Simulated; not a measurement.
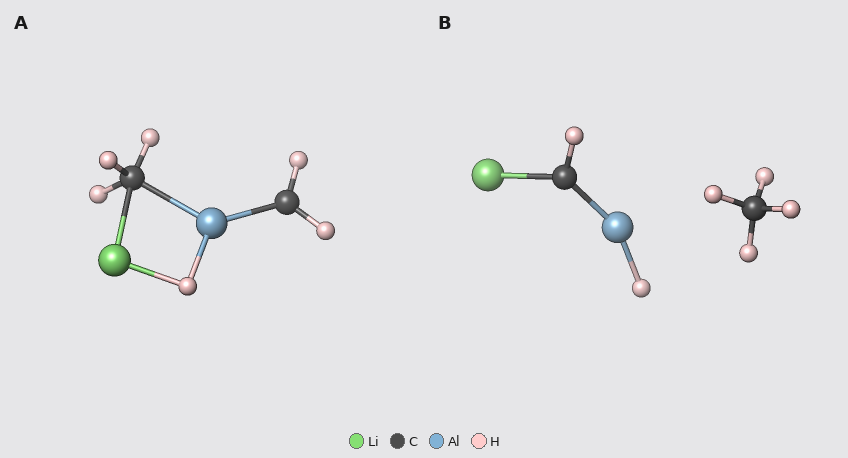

2 stationary structures of one formula. Geometries: PBE0-D4/def2-TZVP. Electronic energies: r2SCAN-D4/def2-TZVPP, without zero-point energy. No frequency run is at hand to confirm each as a minimum. Each is one conformer, not always the lowest.

Rank them by energy, lowest first.

A is lowest; B lies 149.9 kJ/mol above it.

Give E(B) − E(A) in kJ/mol at these levels too: PBE-D4/def2-TZVPP; ωB97M-V/def2-TZVPP; RHF-CCSD(T) (frozen core)/def2-TZVPP; PBE0-D4/def2-TZVPP; PBE0-D4/def2-TZVP; r2SCAN-D4/def2-TZVPP; B3LYP-D4/def2-TZVPP.

```json
{"level": "PBE-D4/def2-TZVPP", "E(B) − E(A) (kJ/mol)": "+140.3"}
{"level": "ωB97M-V/def2-TZVPP", "E(B) − E(A) (kJ/mol)": "+146.4"}
{"level": "RHF-CCSD(T) (frozen core)/def2-TZVPP", "E(B) − E(A) (kJ/mol)": "+138.0"}
{"level": "PBE0-D4/def2-TZVPP", "E(B) − E(A) (kJ/mol)": "+151.4"}
{"level": "PBE0-D4/def2-TZVP", "E(B) − E(A) (kJ/mol)": "+149.8"}
{"level": "r2SCAN-D4/def2-TZVPP", "E(B) − E(A) (kJ/mol)": "+149.9"}
{"level": "B3LYP-D4/def2-TZVPP", "E(B) − E(A) (kJ/mol)": "+138.9"}
```

Cost: 14 timed runs behind this (inputs of 10 atoms) took 2.4 to 87 s of wall time each (median 5.8 s), on 2 threads of Arm Neoverse V2. For example: PBE-D4/def2-TZVPP (2 runs), 2.4 to 2.9 s each; CCSD(T)/def2-TZVPP (2 runs), 66 to 72 s each. Each time covers all that its run computed. The hosts were shared, and the program was a development build.
